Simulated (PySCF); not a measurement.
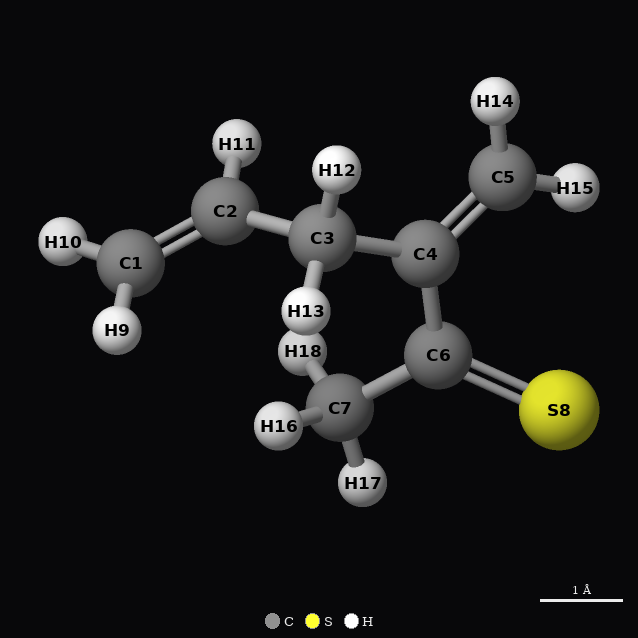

Geometry: an image of a reaction path computed with GFN2-xTB, not a minimum.

Give these bond angles: C2–C1–H10, C2–C3–H13, C3–C2–H11, C3–C4–C5, C3–C4–C6, C4–C3–H13, C4–C6–C7, C4–C6–S8, C6–C7–H16, C6–C7–H17, C6–C7–H18, C7–C6–S8.

```tsv
angle	degrees
C2–C1–H10	122.1
C2–C3–H13	110.0
C3–C2–H11	114.9
C3–C4–C5	121.1
C3–C4–C6	118.6
C4–C3–H13	110.0
C4–C6–C7	119.2
C4–C6–S8	120.5
C6–C7–H16	111.3
C6–C7–H17	110.4
C6–C7–H18	109.3
C7–C6–S8	120.3
```

Time and hardware: the PBE0/pcSseg-1 NMR shielding run behind this (18 atoms in its input) took 71 s of wall time on one thread (processor not recorded).
